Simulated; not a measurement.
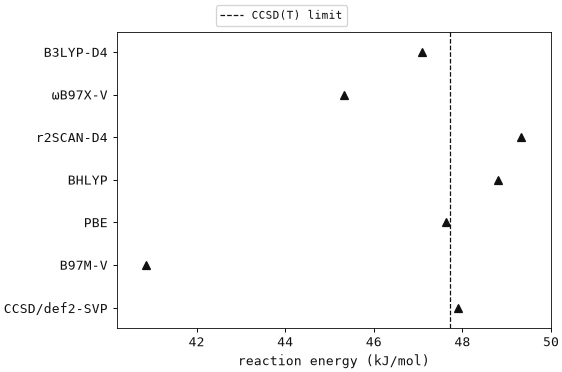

Electronic reaction energy of C₂H₇AlOS ([CH3][AlH][O]CS) + CH₄SZn (S[CH2][ZnH]) → C₂H₆SZn (CS[CH2][ZnH]) + CH₅AlOS ([AlH2][O]CS) (SMILES in brackets) at several levels (functionals in def2-TZVPP unless a basis is named), isolated molecules at PBE0-D4 triple-zeta geometries, minima by their frequencies, no zero-point or thermal terms. The line is frozen-core CCSD(T) at the basis limit (MP2 extrapolated from triple and quadruple zeta, plus CCSD(T) less MP2 in a smaller set). Choice of cores on heavy atoms: Zn/Cu 3s3p. No dispersion term is added to BHLYP and PBE. The distance of CCSD/def2-SVP to the limit includes basis error.

What range do the values span, the line included?

From 40.9 kJ/mol (B97M-V) to 49.3 kJ/mol (r2SCAN-D4).

Give the values.

```tsv
level	kJ/mol	less CCSD(T) limit
B3LYP-D4	47.1	−0.6
ωB97X-V	45.3	−2.4
r2SCAN-D4	49.3	1.6
BHLYP	48.8	1.1
PBE	47.6	−0.1
B97M-V	40.9	−6.9
CCSD/def2-SVP	47.9	0.2
CCSD(T) limit	47.7	0.0
```

Caveats: no scalar relativity up to krypton; one conformer of each flexible molecule.
